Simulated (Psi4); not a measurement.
# Geometry relaxation of GeO (charge +1) (part 1 of 3)

The run: geometry relaxation of GeO, charge +1, multiplicity 2. Method and program: TPSS/6-311G**, UKS, dispersion D3(BJ) (Psi4 1.11).

The geometry was optimised with TPSS/6-311G**.

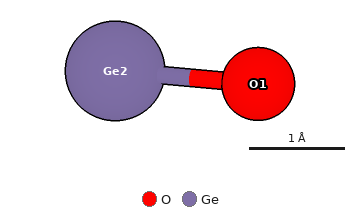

*The structure as given in the input (ball-and-stick view, seen at a tilt; atoms are numbered from 1 in the order of the input). Sticks mark near contacts.*

### Input file (input.inp)
```
memory 1.6 GB

molecule {
  1 2
  O
  Ge 1 R2

  R2 = 1.645128
  units angstrom
  symmetry c1
}

set {
  basis        6-311G**
  reference    uks
  df_basis_scf def2-universal-jkfit
}

E, wfn = optimize('tpss-d3bj2b', return_wfn=True)
```

Hardware: 1 thread of Intel Xeon (Granite Rapids), 12 GiB of memory available, shared host.

Launch command:
```bash
psi4 -i input.inp -o input.out -n 1
```

### Log
```
Psi4 1.11 release

gradient() will perform analytic gradient computation.

   => Loading Basis Set <=

    Name: 6-311G**
    Role: ORBITAL
    Keyword: BASIS

   => TPSS-D3(BJ): Empirical Dispersion <=

        s6 =       1.000000
        s8 =       1.943500
        a1 =       0.453500
        a2 =       4.475200

         ---------------------------------------------------------
                                   SCF
                              UKS Reference
                        1 Threads,   1525 MiB Core
         ---------------------------------------------------------

  ==> Geometry <==

    Molecular point group: c1
    Full point group: C_inf_v

    Geometry (in Angstrom), charge = 1, multiplicity = 2:

       Center              X                  Y                   Z               Mass
    ------------   -----------------  -----------------  -----------------  -----------------
         O            0.000000000000     0.000000000000    -1.352480919799    15.994914619570
         GE           0.000000000000     0.000000000000     0.292647080201    73.921177761000

  Running in c1 symmetry.

  Rotational constants: A = ************  B =      0.47368  C =      0.47368 [cm^-1]
  Rotational constants: A = ************  B =  14200.52602  C =  14200.52602 [MHz]
  Nuclear repulsion =   82.345790681041223

  Charge       = 1
  Multiplicity = 2
  Electrons    = 39
  Nalpha       = 20
  Nbeta        = 19

  ==> Algorithm <==

  SCF Algorithm Type is DF.
  DIIS enabled.
  MOM disabled.
  Fractional occupation disabled.
  Guess Type is SAD.
  Energy threshold   = 1.00e-08
  Density threshold  = 1.00e-08
  Integral threshold = 1.00e-12

  ==> Primary Basis <==

  Basis Set: 6-311G**
    Blend: 6-311G**
    Number of shells: 26
    Number of basis functions: 62
    Number of Cartesian functions: 66
    Spherical Harmonics?: true
    Max angular momentum: 2

  ==> DFT Potential <==

   => LibXC <=

    Version 7.1.2

   => Composite Functional: TPSS-D3BJ2B <=

    TPSS Meta-GGA XC Functional

    Deriv               =              1
    GGA                 =           TRUE
    Meta                =           TRUE

    Exchange Hybrid     =          FALSE
    MP2 Hybrid          =          FALSE

   => Exchange Functionals <=

    1.0000   XC_MGGA_X_TPSS

   => Correlation Functionals <=

    1.0000   XC_MGGA_C_TPSS

   => LibXC Density Thresholds  <==

    XC_MGGA_C_TPSS:  1.00E-15
    XC_MGGA_X_TPSS:  1.00E-15

   => Molecular Quadrature <=

    Radial Scheme          =       TREUTLER
    Pruning Scheme         =           NONE
    Nuclear Scheme         =       TREUTLER

    Blocking Scheme        =         OCTREE
    BS radius alpha        =              1
    Pruning alpha          =              1
    Radial Points          =             75
    Spherical Points       =            302
    Total Points           =          43248
    Total Blocks           =            399
    Max Points             =            254
    Max Functions          =             62
    Weights Tolerance      =       1.00E-15

   => Loading Basis Set <=

    Name: DEF2-UNIVERSAL-JKFIT
    Role: JKFIT
    Keyword: DF_BASIS_SCF

  ==> Integral Setup <==

  DFHelper Memory: AOs need 0.012 GiB; user supplied 0.968 GiB.
  SCF_SUBTYPE=INCORE selected. In-core MEM_DF algorithm will be used.
  Using in-core AOs.

  ==> MemDFJK: Density-Fitted J/K Matrices <==

    J tasked:                   Yes
    K tasked:                    No
    wK tasked:                   No
    Memory [MiB]:               991
    Algorithm:                 Core
    Schwarz Cutoff:           1E-12
    Mask sparsity (%):       1.3528
    Fitting Condition:        1E-10

   => Auxiliary Basis Set <=

  Basis Set: DEF2-UNIVERSAL-JKFIT
    Blend: DEF2-UNIVERSAL-JKFIT
    Number of shells: 85
    Number of basis functions: 343
    Number of Cartesian functions: 464
    Spherical Harmonics?: true
    Max angular momentum: 5

  Cached 100.0% of DFT collocation blocks in 0.150 [GiB].

  Minimum eigenvalue in the overlap matrix is 1.2712137624E-02.
  Reciprocal condition number of the overlap matrix is 3.3377120883E-03.
    Using symmetric orthogonalization.

  ==> Pre-Iterations <==

  SCF Guess: Superposition of Atomic Densities via on-the-fly atomic UHF (no occupation information).

   -------------------------
    Irrep   Nso     Nmo
   -------------------------
     A         62      62
   -------------------------
    Total      62      62
   -------------------------

  ==> Iterations <==

                           Total Energy        Delta E     RMS |[F,P]|

   @DF-UKS iter SAD: -2148.79247770265556   -2.14879e+03   0.00000e+00
   @DF-UKS iter   1: -2150.35032342671548   -1.55785e+00   5.30572e-02 DIIS/ADIIS
   @DF-UKS iter   2: -2144.26503970402518    6.08528e+00   1.22511e-01 ADIIS
   @DF-UKS iter   3: -2151.42786468047188   -7.16282e+00   2.90078e-02 DIIS/ADIIS
   @DF-UKS iter   4: -2151.76515665978786   -3.37292e-01   4.41218e-03 DIIS/ADIIS
   @DF-UKS iter   5: -2151.68480670690315    8.03500e-02   7.76435e-03 DIIS/ADIIS
   @DF-UKS iter   6: -2151.79032320178476   -1.05516e-01   2.46183e-04 DIIS/ADIIS
   @DF-UKS iter   7: -2151.79039456506007   -7.13633e-05   1.01931e-04 DIIS/ADIIS
   @DF-UKS iter   8: -2151.79041373758400   -1.91725e-05   4.22987e-05 DIIS
   @DF-UKS iter   9: -2151.79041738557316   -3.64799e-06   2.07917e-06 DIIS
   @DF-UKS iter  10: -2151.79041741226365   -2.66905e-08   1.00831e-06 DIIS
   @DF-UKS iter  11: -2151.79041741491574   -2.65209e-09   1.40642e-07 DIIS
   @DF-UKS iter  12: -2151.79041741505307   -1.37334e-10   5.34051e-08 DIIS
   @DF-UKS iter  13: -2151.79041741507126   -1.81899e-11   3.57126e-08 DIIS
   @DF-UKS iter  14: -2151.79041741507490   -3.63798e-12   1.10270e-08 DIIS
   @DF-UKS iter  15: -2151.79041741507581   -9.09495e-13   1.45036e-09 DIIS
  Energy and wave function converged.

  ==> Post-Iterations <==

   Electrons on quadrature grid:
      Nalpha   =   20.0000016184 ; deviation = 1.618e-06
      Nbeta    =   19.0000013694 ; deviation = 1.369e-06
      Ntotal   =   39.0000029879 ; deviation = 2.988e-06

   @Spin Contamination Metric:   6.656371196E-03
   @S^2 Expected:                7.500000000E-01
   @S^2 Observed:                7.566563712E-01
   @S   Expected:                5.000000000E-01
   @S   Observed:                5.000000000E-01

    Orbital Energies [Eh]
    ---------------------

    Alpha Occupied:

       1A   -398.079040     2A    -49.664686     3A    -44.203949
       4A    -44.203949     5A    -44.202489     6A    -19.226878
       7A     -6.404693     8A     -4.593425     9A     -4.593425
      10A     -4.591149    11A     -1.476556    12A     -1.463430
      13A     -1.463429    14A     -1.462624    15A     -1.462624
      16A     -1.193478    17A     -0.758022    18A     -0.616938
      19A     -0.590018    20A     -0.590018

    Alpha Virtual:

      21A     -0.389584    22A     -0.389584    23A     -0.247941
      24A     -0.080296    25A     -0.063400    26A     -0.063400
      27A     -0.010347    28A      0.048418    29A      0.048418
      30A      0.105479    31A      0.105479    32A      0.277508
      33A      0.485106    34A      0.559625    35A      0.559625
      36A      0.580424    37A      0.580424    38A      0.599727
      39A      1.056667    40A      1.781192    41A      1.880874
      42A      1.880878    43A      1.907297    44A      1.907297
      45A      2.477015    46A      2.477027    47A      2.500223
      48A      2.500223    49A      2.986872    50A      3.990052
      51A      3.990052    52A      4.021525    53A      4.437552
      54A      4.437552    55A      4.607726    56A      5.097358
      57A     43.303042    58A     49.451787    59A    223.418562
      60A    223.418562    61A    223.528843    62A    843.123511

    Beta Occupied:

       1A   -398.078230     2A    -49.664371     3A    -44.203769
       4A    -44.203769     5A    -44.200915     6A    -19.209627
       7A     -6.403451     8A     -4.592495     9A     -4.592495
      10A     -4.588826    11A     -1.470323    12A     -1.462188
      13A     -1.462188    14A     -1.459978    15A     -1.459978
      16A     -1.155462    17A     -0.711731    18A     -0.576868
      19A     -0.576868

    Beta Virtual:

      20A     -0.539817    21A     -0.373255    22A     -0.373255
      23A     -0.221625    24A     -0.067773    25A     -0.059177
      26A     -0.059177    27A      0.008920    28A      0.055963
      29A      0.055963    30A      0.126157    31A      0.126157
      32A      0.299142    33A      0.506757    34A      0.564969
      35A      0.564969    36A      0.591755    37A      0.591755
      38A      0.643943    39A      1.083568    40A      1.799996
      41A      1.884541    42A      1.884542    43A      1.915846
      44A      1.915846    45A      2.494373    46A      2.494378
      47A      2.554874    48A      2.554874    49A      3.042785
      50A      3.993416    51A      3.993416    52A      4.043320
      53A      4.466455    54A      4.466455    55A      4.668021
      56A      5.102565    57A     43.304330    58A     49.476718
      59A    223.418714    60A    223.418714    61A    223.530403
      62A    843.124621

    Final Occupation by Irrep:
              A
    DOCC [    19 ]
    SOCC [     1 ]
    NA   [    20 ]
    NB   [    19 ]

  @DF-UKS Final Energy: -2151.79041741507581

   => Energetics <=

    Nuclear Repulsion Energy =             82.3457906810412226
    One-Electron Energy =               -3148.2035459052785882
    Two-Electron Energy =                1001.3140847669568529
    DFT Exchange-Correlation Energy =     -87.2459124916123869
    Empirical Dispersion Energy =          -0.0008344661833511
    VV10 Nonlocal Energy =                  0.0000000000000000
    Total Energy =                      -2151.7904174150758081

  UHF NO Occupations:
  HONO-2 :   18  A 1.9997069
  HONO-1 :   19  A 1.9974879
  HONO-0 :   20  A 1.0000000
  LUNO+0 :   21  A 0.0025121
  LUNO+1 :   22  A 0.0002931
  LUNO+2 :   23  A 0.0002931
  LUNO+3 :   24  A 0.0001951

Computation Completed

Properties will be evaluated at   0.000000,   0.000000,   0.000000 [a0]

Properties computed using the SCF density matrix

 Multipole Moments:

 ------------------------------------------------------------------------------------
     Multipole            Electronic (a.u.)      Nuclear  (a.u.)        Total (a.u.)
 ------------------------------------------------------------------------------------

 L = 1.  Multiply by 2.5417464519 to convert [e a0] to [Debye]
 Dipole X            :         -0.0000000            0.0000000           -0.0000000
 Dipole Y            :         -0.0000001            0.0000000           -0.0000001
 Dipole Z            :          3.9117040           -2.7498176            1.1618864
 Magnitude           :                                                    1.1618864

 ------------------------------------------------------------------------------------

	total time  =          5 seconds =       0.08 minutes

         ------------------------------------------------------------
                                   SCF GRAD
         ------------------------------------------------------------

  ==> Geometry <==

    Molecular point group: c1
    Full point group: C_inf_v

    Geometry (in Angstrom), charge = 1, multiplicity = 2:

       Center              X                  Y                   Z               Mass
    ------------   -----------------  -----------------  -----------------  -----------------
         O            0.000000000000     0.000000000000    -1.352480919799    15.994914619570
         GE           0.000000000000     0.000000000000     0.292647080201    73.921177761000

  Nuclear repulsion =   82.345790681041194

  ==> Basis Set <==

  Basis Set: 6-311G**
    Blend: 6-311G**
    Number of shells: 26
    Number of basis functions: 62
    Number of Cartesian functions: 66
    Spherical Harmonics?: true
    Max angular momentum: 2

  ==> DFJKGrad: Density-Fitted SCF Gradients <==

    Gradient:                    1
    J tasked:                  Yes
    K tasked:                   No
    wK tasked:                  No
    Integrals threads:           1
    Memory [MiB]:             1144
    Schwarz Cutoff:          1E-12
    Fitting Condition:       1E-10

   => Auxiliary Basis Set <=

  Basis Set: DEF2-UNIVERSAL-JKFIT
    Blend: DEF2-UNIVERSAL-JKFIT
    Number of shells: 85
    Number of basis functions: 343
    Number of Cartesian functions: 464
    Spherical Harmonics?: true
    Max angular momentum: 5

   => Molecular Quadrature <=

    Radial Scheme          =       TREUTLER
    Pruning Scheme         =           NONE
    Nuclear Scheme         =       TREUTLER

    Blocking Scheme        =         OCTREE
    BS radius alpha        =              1
    Pruning alpha          =              1
    Radial Points          =             75
    Spherical Points       =            302
    Total Points           =          43248
    Total Blocks           =            399
    Max Points             =            254
    Max Functions          =             62
    Weights Tolerance      =       1.00E-15

  -Total Gradient:
     Atom            X                  Y                   Z
    ------   -----------------  -----------------  -----------------
       1        0.000000000112     0.000000000492     0.010089497124
       2       -0.000000000109    -0.000000000487    -0.010082006064

	total time  =          0 seconds =       0.00 minutes

    			-----------------------------------------

    			 OPTKING 3.0: for geometry optimizations

    			        with contributions from

    			-----------------------------------------

	                            ===> Fragment 1 <==

	 Z (Atomic Numbers)          Masses                          Geom
	       8.000000            15.994915          0.00000000  0.00000000 -2.55581853
	      32.000000            73.921178          0.00000000  0.00000000  0.55302283

	 - Coordinate -           - BOHR/RAD -       - ANG/DEG -
	 R(1,2)           =         3.108841           1.645128

	        --- Internal Coordinate Step in ANG or DEG, aJ/ANG or AJ/DEG ---
	-------------------------------------------------------------------------------
	           Coordinate      Previous         Force          Change          New
	           ----------      --------        ------          ------        ------
	               R(1,2)       1.64513        0.08309        0.01229       1.65742
	-------------------------------------------------------------------------------

	                                 ==> Convergence Check <==

	Measures of convergence in internal coordinates in au.

	Criteria marked as inactive (o), active & met (*), and active & unmet ( ).

	----------------------------------------------------------------------------------------------~
	   Step    Total Energy     Delta E     Max Force     RMS Force      Max Disp      RMS Disp   ~
	----------------------------------------------------------------------------------------------~
	  Convergence Criteria     1.00e-06 *    3.00e-04 *             o    1.20e-03 *             o~
	----------------------------------------------------------------------------------------------~
	     1   -2151.79041742   -2.15e+03      1.01e-02      1.01e-02 o    2.32e-02      2.32e-02 o  ~
	----------------------------------------------------------------------------------------------

Next Geometry in Ang
	Fragment 1 (Ang)

	    O   0.0000000000   0.0000000000  -1.3586269749
	   Ge   0.0000000000   0.0000000000   0.2987931353

    Structure for next step:
    Molecular point group: c1
    Full point group: C_inf_v

    Geometry (in Angstrom), charge = 1, multiplicity = 2:

    O
    GE            1          R2

    R2        =    1.6574201102

gradient() will perform analytic gradient computation.

  ==> Geometry <==

    Molecular point group: c1
    Full point group: C_inf_v

    Geometry (in Angstrom), charge = 1, multiplicity = 2:

       Center              X                  Y                   Z               Mass
    ------------   -----------------  -----------------  -----------------  -----------------
         O            0.000000000000     0.000000000000    -1.362586421948    15.994914619570
         GE           0.000000000000     0.000000000000     0.294833688274    73.921177761000

  Running in c1 symmetry.

  Rotational constants: A = ************  B =      0.46668  C =      0.46668 [cm^-1]
  Rotational constants: A = ************  B =  13990.67320  C =  13990.67320 [MHz]
  Nuclear repulsion =   81.735080379442721

  Charge       = 1
  Multiplicity = 2
  Electrons    = 39
  Nalpha       = 20
  Nbeta        = 19

  ==> Algorithm <==

  SCF Algorithm Type is DF.
  DIIS enabled.
  MOM disabled.
  Fractional occupation disabled.
  Guess Type is READ.
  Energy threshold   = 1.00e-08
  Density threshold  = 1.00e-08
  Integral threshold = 1.00e-12

   => Molecular Quadrature <=

    Radial Scheme          =       TREUTLER
    Pruning Scheme         =           NONE
    Nuclear Scheme         =       TREUTLER

    Blocking Scheme        =         OCTREE
    BS radius alpha        =              1
    Pruning alpha          =              1
    Radial Points          =             75
    Spherical Points       =            302
    Total Points           =          43244
    Total Blocks           =            400
    Max Points             =            256
    Max Functions          =             62
    Weights Tolerance      =       1.00E-15

   => Loading Basis Set <=

    Name: 6-311G**
    Role: ORBITAL
    Keyword: BASIS

  Reading orbitals from file scr/output.180.npy, no projection.

   => Auxiliary Basis Set <=
```

Cost: the Psi4 run behind this (2 atoms in its input) took 13 s of wall time on one thread of Intel Xeon 6975P-C (Granite Rapids). The machine was shared with other jobs.
